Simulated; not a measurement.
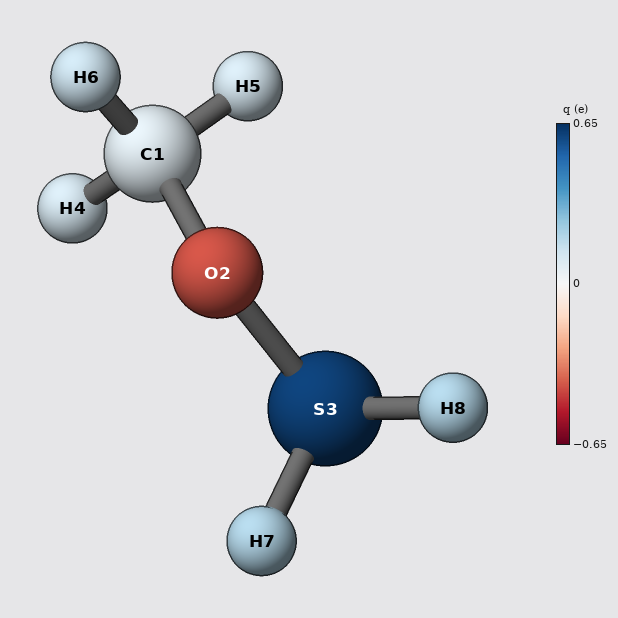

Atoms are coloured by their Mulliken charges. State: charge +1, singlet. The computed structure is the end point of a PBE-D4/def2-SVP optimisation. No frequency run is at hand to confirm it as a minimum. Level of theory: RKS PBE-D4/def2-SVP.

List the Mulliken charges.

```json
{"atom": "C1", "value (e)": "0.07"}
{"atom": "O2", "value (e)": "−0.41"}
{"atom": "S3", "value (e)": "0.60"}
{"atom": "H4", "value (e)": "0.11"}
{"atom": "H5", "value (e)": "0.11"}
{"atom": "H6", "value (e)": "0.14"}
{"atom": "H7", "value (e)": "0.19"}
{"atom": "H8", "value (e)": "0.19"}
```

Mulliken values depend strongly on the basis set and can even reverse the polarity of a bond.

Timing: the run behind this (8 atoms in its input) took 12 s (wall time) on 2 threads of Arm Neoverse V1. The host was shared, and the program was a development build.
